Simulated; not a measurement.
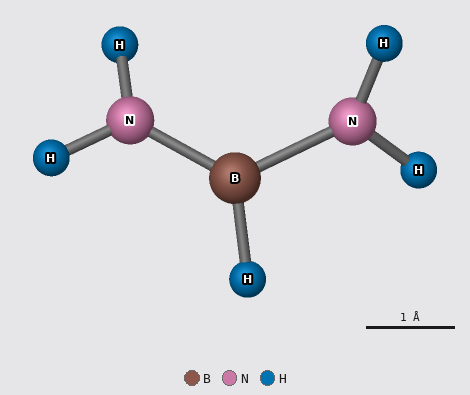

*The structure as given in the input (ball-and-stick view, seen on its broad side).*

Bond lengths as drawn: B–H 1.16 Å, B–N 1.36 to 1.50 Å and H–N 1.00 to 1.05 Å.

# Molecular dynamics, with input and output: BN₂H₅ (part 1 of 2)

System: BN₂H₅.
Method: RKS PBE0/def2-SVP.

One setting was made poor on purpose. It belongs to a series of runs on one base structure; here: dynamics from the last frame of an earlier run.

Log
```
Engine: dft, x86_64-unknown-linux-gnu
Functional definition: PBE0
  parameter a = 0.25
  parameter kappa = 0.804
  parameter beta = 0.06672455060314922
  exchange = (1 - a)*pbe_x(kappa = kappa, mu = beta*pi^2/3) + a*exact_x
  correlation = pbe_c(beta = beta)
758 factors; integrals over basis functions are off by at most 5.2e-4 eV
mean field evaluation 1: about -3724.3187 eV, gradient 6.2e1 eV
mean field evaluation 2: about -3719.3003 eV, gradient 7.7e1 eV
mean field evaluation 4: about -3732.0637 eV, gradient 2.4e0 eV
mean field evaluation 8: about -3732.0760 eV, gradient 2.2e-2 eV
mean field -3732.07595559 eV, -137.1512616761 hartree, gradient 5.0e-5 eV, S^2 0.000000; 0 other end points of the search recorded, 0 dependent functions left out
the calculation of the forces begins
reference -3732.07597974 eV, -137.1512625634 hartree; 12, 12 occupied and 55, 55 virtual orbitals, 758 factors
md step     0: t =     0.00 fs  T =   262.5 K  F+E_penalty+E_count = -3732.07595559 eV  E_kin = 0.271446 eV  (22 SCF iters)
these checks for a lower state are left out or cut short: starts, cluster_reference, orbital_swaps, neighbouring_geometries, increment
758 factors; integrals over basis functions are off by at most 5.1e-4 eV
mean field evaluation 16: about -3730.2409 eV, gradient 2.4e-3 eV
mean field -3730.23863815 eV, -137.0837415054 hartree, gradient 2.6e-5 eV, S^2 0.000000; 0 other end points of the search recorded, 0 dependent functions left out
[... from here on the field's lines of each further geometry are left out, up to the last ...]
md step     1: t =     4.00 fs  T =  5469.2 K  F+E_penalty+E_count = -3730.23863815 eV  E_kin = 5.655542 eV  (27 SCF iters)
md step     2: t =     8.00 fs  T = 35681.5 K  F+E_penalty+E_count = -3716.63245246 eV  E_kin = 36.897488 eV  (58 SCF iters)
md step     3: t =    12.00 fs  T = 72062.1 K  F+E_penalty+E_count = -3706.82871519 eV  E_kin = 74.517990 eV  (71 SCF iters)
md step     4: t =    16.00 fs  T = 63771.3 K  F+E_penalty+E_count = -3704.86725305 eV  E_kin = 65.944616 eV  (261 SCF iters)
md step     5: t =    20.00 fs  T = 41088.5 K  F+E_penalty+E_count = -3707.40555690 eV  E_kin = 42.488794 eV  (515 SCF iters)
md step     6: t =    24.00 fs  T = 26627.2 K  F+E_penalty+E_count = -3705.80107167 eV  E_kin = 27.534674 eV  (159 SCF iters)
md step     7: t =    28.00 fs  T = 18419.9 K  F+E_penalty+E_count = -3706.59614112 eV  E_kin = 19.047612 eV  (133 SCF iters)
md step     8: t =    32.00 fs  T = 14109.6 K  F+E_penalty+E_count = -3708.40919316 eV  E_kin = 14.590431 eV  (167 SCF iters)
md step     9: t =    36.00 fs  T = 33153.2 K  F+E_penalty+E_count = -3704.64659161 eV  E_kin = 34.283084 eV  (113 SCF iters)
md step    10: t =    40.00 fs  T = 78924.9 K  F+E_penalty+E_count = -3705.90126427 eV  E_kin = 81.614626 eV  (122 SCF iters)
md step    11: t =    44.00 fs  T = 75504.2 K  F+E_penalty+E_count = -3692.56522440 eV  E_kin = 78.077339 eV  (299 SCF iters)
md step    12: t =    48.00 fs  T = 121046.1 K  F+E_penalty+E_count = -3690.30436945 eV  E_kin = 125.171380 eV  (426 SCF iters)
md step    13: t =    52.00 fs  T = 83315.6 K  F+E_penalty+E_count = -3690.51712896 eV  E_kin = 86.155018 eV  (516 SCF iters)
md step    14: t =    56.00 fs  T = 53593.6 K  F+E_penalty+E_count = -3687.60843170 eV  E_kin = 55.420090 eV  (775 SCF iters)
md step    15: t =    60.00 fs  T = 35502.9 K  F+E_penalty+E_count = -3687.15209475 eV  E_kin = 36.712816 eV  (1031 SCF iters)
md step    16: t =    64.00 fs  T = 24392.3 K  F+E_penalty+E_count = -3688.38700824 eV  E_kin = 25.223581 eV  (1368 SCF iters)
md step    17: t =    68.00 fs  T = 29147.3 K  F+E_penalty+E_count = -3683.74409476 eV  E_kin = 30.140603 eV  (951 SCF iters)
md step    18: t =    72.00 fs  T = 61252.1 K  F+E_penalty+E_count = -3684.48000944 eV  E_kin = 63.339550 eV  (2002 SCF iters)
md step    19: t =    76.00 fs  T = 40589.1 K  F+E_penalty+E_count = -3684.47085743 eV  E_kin = 41.972369 eV  (747 SCF iters)
md step    20: t =    80.00 fs  T = 26878.6 K  F+E_penalty+E_count = -3684.25676507 eV  E_kin = 27.794593 eV  (557 SCF iters)
md step    21: t =    84.00 fs  T = 18088.1 K  F+E_penalty+E_count = -3684.10644291 eV  E_kin = 18.704569 eV  (506 SCF iters)
md step    22: t =    88.00 fs  T = 12790.2 K  F+E_penalty+E_count = -3684.01893962 eV  E_kin = 13.226092 eV  (574 SCF iters)
md step    23: t =    92.00 fs  T =  8614.2 K  F+E_penalty+E_count = -3683.96034220 eV  E_kin = 8.907800 eV  (598 SCF iters)
md step    24: t =    96.00 fs  T =  6015.0 K  F+E_penalty+E_count = -3683.92347629 eV  E_kin = 6.220018 eV  (559 SCF iters)
md step    25: t =   100.00 fs  T =  4018.1 K  F+E_penalty+E_count = -3683.90561613 eV  E_kin = 4.154994 eV  (512 SCF iters)
md step    26: t =   104.00 fs  T =  2618.1 K  F+E_penalty+E_count = -3683.90296578 eV  E_kin = 2.707277 eV  (576 SCF iters)
md step    27: t =   108.00 fs  T =  1939.8 K  F+E_penalty+E_count = -3683.91427528 eV  E_kin = 2.005873 eV  (571 SCF iters)
md step    28: t =   112.00 fs  T =  1287.7 K  F+E_penalty+E_count = -3683.92794652 eV  E_kin = 1.331554 eV  (566 SCF iters)
md step    29: t =   116.00 fs  T =   935.1 K  F+E_penalty+E_count = -3683.94427182 eV  E_kin = 0.966956 eV  (542 SCF iters)
md step    30: t =   120.00 fs  T =   842.0 K  F+E_penalty+E_count = -3683.98645882 eV  E_kin = 0.870669 eV  (550 SCF iters)
md step    31: t =   124.00 fs  T =   568.3 K  F+E_penalty+E_count = -3684.04708098 eV  E_kin = 0.587628 eV  (550 SCF iters)
md step    32: t =   128.00 fs  T =   543.5 K  F+E_penalty+E_count = -3684.11014129 eV  E_kin = 0.562014 eV  (556 SCF iters)
md step    33: t =   132.00 fs  T =   429.8 K  F+E_penalty+E_count = -3684.17880740 eV  E_kin = 0.444480 eV  (548 SCF iters)
md step    34: t =   136.00 fs  T =   293.7 K  F+E_penalty+E_count = -3684.23741237 eV  E_kin = 0.303711 eV  (565 SCF iters)
md step    35: t =   140.00 fs  T =   410.1 K  F+E_penalty+E_count = -3684.29196117 eV  E_kin = 0.424060 eV  (508 SCF iters)
md step    36: t =   144.00 fs  T =   452.6 K  F+E_penalty+E_count = -3684.36985964 eV  E_kin = 0.467989 eV  (531 SCF iters)
md step    37: t =   148.00 fs  T =   555.3 K  F+E_penalty+E_count = -3684.46531896 eV  E_kin = 0.574247 eV  (689 SCF iters)
md step    38: t =   152.00 fs  T =   553.3 K  F+E_penalty+E_count = -3684.57863914 eV  E_kin = 0.572140 eV  (504 SCF iters)
md step    39: t =   156.00 fs  T =   718.0 K  F+E_penalty+E_count = -3684.72613828 eV  E_kin = 0.742447 eV  (647 SCF iters)
the calculation of the forces begins
reference -3684.92567755 eV, -135.4185209175 hartree; 12, 12 occupied and 55, 55 virtual orbitals, 728 factors
728 factors; integrals over basis functions are off by at most 3.5e-4 eV
mean field evaluation 1600: about -3684.6980 eV, gradient 4.3e0 eV
mean field evaluation 1632: about -3684.9252 eV, gradient 2.0e-3 eV
mean field evaluation 1664: about -3642.4347 eV, gradient 7.4e1 eV
mean field evaluation 1696: about -3684.9253 eV, gradient 1.7e-2 eV
mean field evaluation 1728: about -3684.9253 eV, gradient 1.2e-3 eV
mean field evaluation 1760: about -3684.9252 eV, gradient 1.6e-3 eV
mean field evaluation 1792: about -3684.9246 eV, gradient 5.5e-3 eV
mean field evaluation 1824: about -3684.9255 eV, gradient 1.9e-2 eV
mean field evaluation 1856: about -3684.9256 eV, gradient 3.8e-5 eV
mean field -3684.92557398 eV, -135.4185171114 hartree, gradient 3.0e-10 eV, S^2 0.000000; 10 other end points of the search recorded, 0 dependent functions left out
the calculation of the forces begins
reference -3684.92567755 eV, -135.4185209175 hartree; 12, 12 occupied and 55, 55 virtual orbitals, 728 factors
md step    40: t =   160.00 fs  T =   714.0 K  F+E_penalty+E_count = -3684.92557398 eV  E_kin = 0.738336 eV  (2027 SCF iters)
```

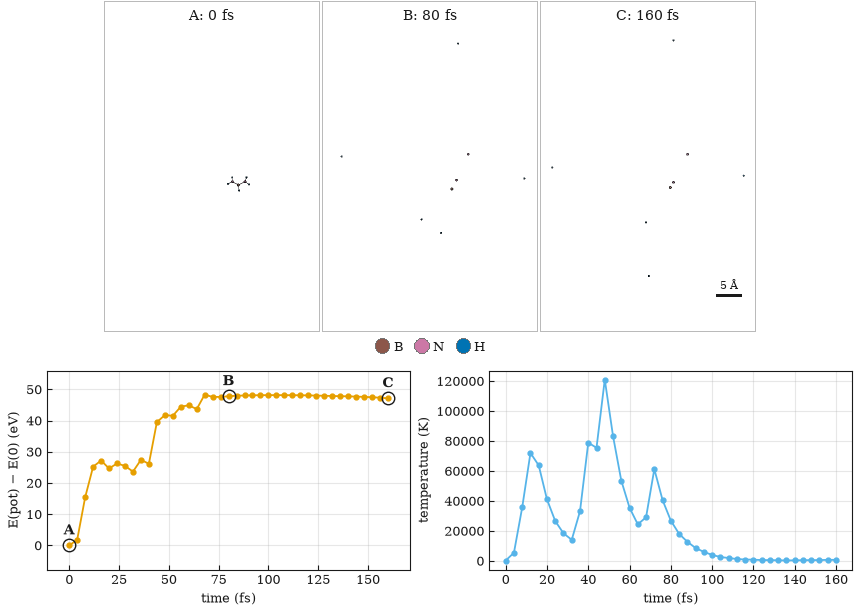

*Frames of the molecular dynamics (ball-and-stick, seen on its broad side) above the curves, on which the letters mark them.*

The trajectory kept here has 41 frames over 160 fs. The temperature starts at 262 K, ranges from 262 to 121046 K and averages 4251 K over the second half. The potential energy ends 47.150 eV above its first value. After an unweighted best fit of the last frame on the first, the root-mean-square displacement is 16.98 Å.

```
Total energy: -3684.92567755 eV, -135.4185209175 hartree
Atom 0 at    -0.655750     1.379458    -2.829289 Å, force     1.184440    -1.282078    -0.328363 eV/Å
Atom 1 at    -2.112211     1.402544     6.898623 Å, force     0.010175     0.005336    -0.000822 eV/Å
Atom 2 at    -4.544069   -18.287430    19.289788 Å, force    -0.000817     0.000569    -0.000928 eV/Å
Atom 3 at     8.635883     7.248842     8.234034 Å, force    -0.010059    -0.005548    -0.001531 eV/Å
Atom 4 at     8.229957     1.890321   -27.366863 Å, force    -0.003436    -0.000373     0.005661 eV/Å
Atom 5 at     1.427784    -0.875173    -3.409294 Å, force    -1.184551     1.282270     0.329881 eV/Å
Atom 6 at   -26.689613    -3.257182    -5.292739 Å, force     0.000850    -0.000539     0.000910 eV/Å
Atom 7 at    -0.250159     0.994963   -13.513279 Å, force     0.003398     0.000362    -0.004809 eV/Å
Dipole moment:    -0.332742     0.507205    -0.075244 e Å
```

Trajectory as extended XYZ (Å, eV, eV/Å), 41 frames, from step=0 to step=40
```
8
Properties=species:S:1:pos:R:3:forces:R:3 step=0 time_fs=0.0 energy=-3732.07596 temperature=262.5
B    -0.1164    0.0922    0.0045    1.0225   0.3231   4.4168
N    -0.0201   -0.1137    1.4851    0.8704   1.2202  -1.2508
H    -0.4720   -0.7637    2.0988   -0.7021  -0.1909   0.0211
H     0.6712    0.4593    2.0197   -0.6685  -0.9680  -0.9367
H     0.8698    0.5899   -0.3534    1.1763   0.2955  -1.1615
N    -1.2669   -0.0044   -0.7182   -3.1774  -0.0679  -0.8698
H    -2.1965    0.2048   -0.2829    1.3107  -0.7759  -0.4832
H    -1.3133    0.0587   -1.7310    0.1680   0.1638   0.2641
8
Properties=species:S:1:pos:R:3:forces:R:3 step=1 time_fs=4.0 energy=-3730.23864 temperature=5469.2
B    -0.1268    0.1254    0.0423    2.6962   0.8966   1.2821
N    -0.0140   -0.0949    1.4965  -12.7794 -11.3043  -8.6417
H    -0.4457   -0.8458    2.1037    0.4880   1.6496  -1.2762
H     0.5315    0.3990    1.8511   12.0695  10.1210   8.1037
H     1.0422    0.6646   -0.4481   -2.1263  -0.9918   0.5192
N    -1.2764   -0.0270   -0.7362    6.5951  -1.3766  -2.5112
H    -2.0776    0.1211   -0.3598   -7.0898   0.7828   3.2572
H    -1.2803   -0.0229   -1.7301    0.1467   0.2227  -0.7332
8
Properties=species:S:1:pos:R:3:forces:R:3 step=2 time_fs=8.0 energy=-3716.63245 temperature=35681.5
B    -0.1143    0.1671    0.0691   -0.5674  -0.7260   1.7245
N    -0.1402   -0.1873    1.4202    8.8608  24.4817 -26.4694
H    -0.3227   -0.6680    1.9373   -8.4905 -23.4530  25.8878
H     2.1036    1.7270    2.8262   -0.5925  -0.5909  -0.3447
H     0.8846    0.5942   -0.4223    0.5809   0.1107  -0.4870
N    -1.2253   -0.0488   -0.7749   -2.9152   0.5771  -1.0248
H    -2.9963    0.1380    0.0106    3.7519  -0.6049  -1.7938
H    -1.1940   -0.0547   -1.8556   -0.6282   0.2053   2.5075
8
Properties=species:S:1:pos:R:3:forces:R:3 step=3 time_fs=12.0 energy=-3706.82872 temperature=72062.1
B    -0.1310    0.1846    0.0845   -1.1951   7.3470 -40.2425
N    -0.1669   -0.0215    1.0973    0.1003  -7.6010  41.3067
H    -1.4024   -3.7327    5.3870    0.0155   0.0212  -0.0060
H     3.3339    2.7322    3.6068   -0.0167  -0.0220   0.0043
H     0.8125    0.5812   -0.4769    1.2654   0.3324   0.1111
N    -1.2191   -0.0573   -0.8083   -2.9353  -0.6928  15.9928
H    -3.2451    0.0522    0.0544    3.0109  -0.0785  -1.4301
H    -1.1906   -0.0497   -1.6390   -0.2450   0.6938 -15.7363
8
Properties=species:S:1:pos:R:3:forces:R:3 step=4 time_fs=16.0 energy=-3704.86725 temperature=63771.3
B    -0.1654    0.2868   -0.4315   14.1472   4.4824   6.9961
N    -0.1840    0.0325    1.2542   -1.8207  -0.2117  -2.9374
H    -2.2787   -6.1882    8.2045    0.0061   0.0091  -0.0037
H     4.3556    3.6098    4.2772   -0.0062  -0.0091   0.0036
H     0.9101    0.6283   -0.5326    1.6163   0.6705  -1.6687
N    -1.2413   -0.0680   -0.6729  -17.4621  -4.7956  -2.1368
H    -3.0330   -0.0229   -0.1325    3.5831  -0.0427  -0.7951
H    -1.2288    0.0554   -3.6959   -0.0638  -0.1030   0.5420
8
Properties=species:S:1:pos:R:3:forces:R:3 step=5 time_fs=20.0 energy=-3707.40556 temperature=41088.5
B    -0.0098    0.4307   -0.7583   -6.1002  -2.8911   4.4746
N    -0.2114    0.0710    1.3539   -1.3689   0.1314  -4.2485
H    -2.9657   -8.1919   10.5157    0.0034   0.0054  -0.0027
H     5.2115    4.3452    4.8593   -0.0045  -0.0059   0.0010
H     1.2138    0.7382   -0.7815   -1.6402  -0.3116  -0.9703
N    -1.4363   -0.1209   -0.5909   14.5016   2.8890  -0.4702
H    -2.3405   -0.1364   -0.3976   -5.4035   0.1789   1.1577
H    -1.2725    0.1322   -5.3458    0.0124   0.0038   0.0583
8
Properties=species:S:1:pos:R:3:forces:R:3 step=6 time_fs=24.0 energy=-3705.80107 temperature=26627.2
B     0.0309    0.5169   -0.9808   -7.9534  -3.7353   5.0748
N    -0.2520    0.1001    1.3861   -1.3467   0.0821  -4.1822
H    -3.4932   -9.8538   12.3862    0.0023   0.0038  -0.0022
H     5.8945    4.9404    5.3539   -0.0037  -0.0046   0.0000
H     1.2132    0.7381   -1.1361   -0.6232  -0.0363  -0.5061
N    -1.4495   -0.1384   -0.5277    7.9589   2.9903  -0.0494
H    -2.5078   -0.2362   -0.4374    1.9607   0.6995  -0.3704
H    -1.3040    0.2265   -6.7414    0.0052   0.0004   0.0355
8
Properties=species:S:1:pos:R:3:forces:R:3 step=7 time_fs=28.0 energy=-3706.59614 temperature=18419.9
B    -0.0396    0.5409   -1.1140   -6.9093  -4.0469   5.2152
N    -0.3009    0.1244    1.3637   -1.4612  -0.0274  -4.2410
H    -3.9090  -11.2130   13.9039    0.0017   0.0030  -0.0018
H     6.4483    5.4306    5.7462   -0.0032  -0.0038  -0.0003
H     1.0901    0.7091   -1.5423   -0.7909   0.0709   0.0363
N    -1.3795   -0.1254   -0.4689    9.7341   3.7120  -0.9010
H    -2.3785   -0.2267   -0.5192   -0.5744   0.2922  -0.1332
H    -1.3308    0.3120   -7.9059    0.0031   0.0001   0.0258
8
Properties=species:S:1:pos:R:3:forces:R:3 step=8 time_fs=32.0 energy=-3708.40919 temperature=14109.6
B    -0.1823    0.5104   -1.1602   -1.7450  -2.5300   2.8975
N    -0.3565    0.1403    1.3085   -1.3878  -0.1320  -4.2531
H    -4.2636  -12.3301   15.1181    0.0014   0.0025  -0.0016
H     6.9197    5.8521    6.0656   -0.0029  -0.0033  -0.0004
H     0.8587    0.6852   -1.8749   -1.6484   0.0446   1.0595
N    -1.2308   -0.0806   -0.4316    0.5069   2.2649  -0.6839
H    -2.3764   -0.1929   -0.6168    4.2738   0.3534   0.9608
H    -1.3764    0.3400   -8.8848    0.0019  -0.0001   0.0212
8
Properties=species:S:1:pos:R:3:forces:R:3 step=9 time_fs=36.0 energy=-3704.64659 temperature=33153.2
B    -0.3225    0.4518   -1.1562    9.3055   3.9764  -5.8112
N    -0.4143    0.1498    1.2155   -0.9294  -0.1134  -3.6599
H    -4.5533  -13.2459   16.0742    0.0012   0.0022  -0.0014
H     7.3223    6.2252    6.3547   -0.0026  -0.0029  -0.0003
H     0.4235    0.6436   -2.0077    0.6415   0.6073  -0.6188
N    -1.1006   -0.0158   -0.4170   29.3643   1.9611  16.8479
H    -1.7928   -0.1141   -0.5769  -38.3820  -6.4304  -6.7739
H    -1.4202    0.3471   -9.7483    0.0015  -0.0002   0.0175
8
Properties=species:S:1:pos:R:3:forces:R:3 step=10 time_fs=40.0 energy=-3705.90126 temperature=78924.9
B    -0.3266    0.4382   -1.2126    7.4068   7.1355 -20.7388
N    -0.4717    0.1611    1.0949   -1.4909  -0.8858  -5.7866
H    -4.7429  -13.9921   16.8463    0.0012   0.0021  -0.0011
H     7.6452    6.5009    6.6057   -0.0013  -0.0021   0.0010
H     0.1823    0.6705   -2.2277    0.0682   0.3113  -0.4979
N    -0.6911    0.0623   -0.2511   -5.9872  -6.5615  27.0221
H    -6.6352   -0.9479   -1.4591    0.0106   0.0026  -0.0130
H    -1.4605    0.3496  -10.4793   -0.0075  -0.0019   0.0143
8
Properties=species:S:1:pos:R:3:forces:R:3 step=11 time_fs=44.0 energy=-3692.56522 temperature=75504.2
B    -0.2469    0.5016   -1.5205   -4.3736  -3.0974  12.7367
N    -0.5376    0.1692    0.9456  -19.0886  15.7424 125.3081
H    -4.8533  -14.5748   17.4834    0.0010   0.0020  -0.0013
H     7.8752    6.7238    6.8268   -0.0026  -0.0030  -0.0006
H    -0.0020    0.7322   -2.4362    3.4360   1.8159  -9.1020
N    -0.4153    0.0606    0.1417   20.0206 -14.4607 -128.9498
H   -10.5650   -1.6121   -2.1440    0.0106   0.0018  -0.0033
H    -1.5037    0.3379  -11.0810   -0.0034  -0.0011   0.0124
8
Properties=species:S:1:pos:R:3:forces:R:3 step=12 time_fs=48.0 energy=-3690.30437 temperature=121046.1
B    -0.2382    0.5082   -1.5980  -10.4277  28.2237 -38.7849
N    -0.7860    0.3342    2.0892    0.3682  -0.2387  -1.2570
H    -4.9392  -15.0329   18.0263    0.0011   0.0018  -0.0010
H     8.0852    6.9158    6.9965   -0.0013  -0.0020   0.0006
H     0.3124    1.0362   -3.8142   -0.8121  -0.4910   2.6124
N     0.0105   -0.0882   -0.8366   10.8713 -27.4937  37.4291
H   -13.7753   -2.1279   -2.6680    0.0062   0.0012  -0.0041
H    -1.5194    0.3092  -11.5881   -0.0057  -0.0012   0.0050
8
Properties=species:S:1:pos:R:3:forces:R:3 step=13 time_fs=52.0 energy=-3690.51713 temperature=83315.6
B    -0.3543    0.8842   -2.1502    3.9941  -5.1202   1.4427
N    -0.9940    0.4709    3.0179    0.0533  -0.0174  -0.2194
H    -5.0117  -15.4232   18.4776    0.0010   0.0018  -0.0009
H     8.2868    7.0688    7.1109   -0.0011  -0.0018   0.0009
H     0.4697    1.2286   -4.5627   -0.7424  -0.1697   1.9071
N     0.4677   -0.4809   -1.2643   -3.3051   5.3073  -3.1305
H   -16.3954   -2.5584   -3.0917    0.0049   0.0009  -0.0029
H    -1.5023    0.2769  -11.9924   -0.0049  -0.0009   0.0030
8
Properties=species:S:1:pos:R:3:forces:R:3 step=14 time_fs=56.0 energy=-3687.60843 temperature=53593.6
B    -0.3929    1.1322   -2.5751    2.0897  -2.2174  -0.2953
N    -1.1732    0.5903    3.7781    0.0105  -0.0012  -0.0460
H    -5.0374  -15.7690   18.8489    0.0010   0.0017  -0.0009
H     8.4530    7.2034    7.2115   -0.0010  -0.0017   0.0009
H     0.5136    1.3794   -4.8993   -0.5856  -0.1369   1.4665
N     0.8016   -0.7436   -1.6465   -1.5146   2.3556  -1.1252
H   -18.5244   -2.9281   -3.4737    0.0042   0.0008  -0.0022
H    -1.4579    0.2364  -12.3080   -0.0042  -0.0008   0.0022
8
Properties=species:S:1:pos:R:3:forces:R:3 step=15 time_fs=60.0 energy=-3687.15209 temperature=35502.9
B    -0.3930    1.3087   -2.9234    1.6087  -0.9754  -1.6142
N    -1.3253    0.6924    4.4024    0.0093  -0.0041  -0.0323
H    -5.0334  -16.0805   19.1509    0.0009   0.0016  -0.0008
H     8.6013    7.2908    7.2835   -0.0009  -0.0016   0.0008
H     0.4601    1.4722   -4.9760   -0.8818  -0.1470   2.0846
N     1.0543   -0.9440   -1.9682   -0.7361   1.1265  -0.4381
H   -20.2426   -3.2179   -3.7705    0.0036   0.0007  -0.0017
H    -1.4118    0.1687  -12.5951   -0.0036  -0.0006   0.0017
```

Timing: the PBE0/def2-SVP dynamics run behind this (8 atoms in its input) took 9.5 min (wall time) on one thread of AMD EPYC 7R43 (Zen 3), with a peak memory of 0.15 GiB. Command: `dft run input.yaml --threads 1 --pin off --max-ram 2048MiB --backend cpu --events-out ev --progress --plain --runs-dir out`. The host was shared, so the time is rough. The program was a development build.
